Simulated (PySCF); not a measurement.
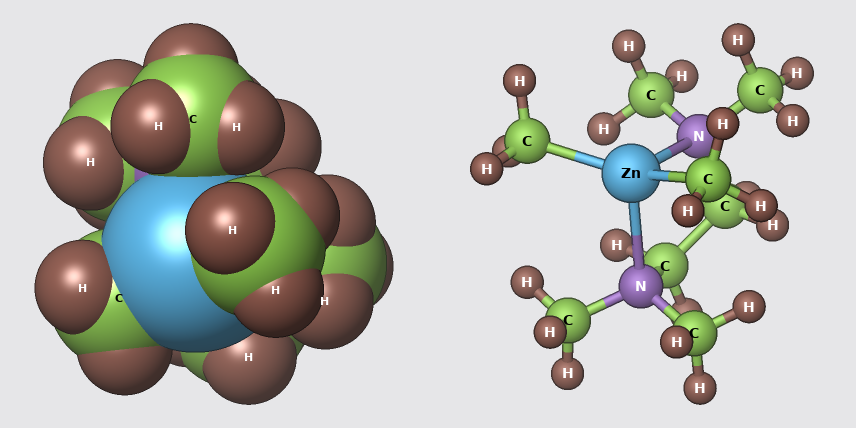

Both panels show the same species.

Computed geometry: PBE0-D3(BJ)/def2-SVP optimisation. No frequency run is at hand to confirm it as a minimum.

Identify the structure.

It has 33 atoms: 8 carbon, 22 hydrogen, 2 nitrogen and 1 zinc (C8H22N2Zn). As SMILES it reads `C[N]1(C)CC[N](C)(C)->[Zn]<-1([CH3])[CH3]`.

Cost: the PBE0-D3(BJ)/def2-SVP geometry optimisation behind this (33 atoms in its input) took 3.5 min (wall time) on 2 threads of Intel Xeon 6975P-C, with a peak memory of 2.4 GiB. The host was shared with other jobs, which can slow a run.
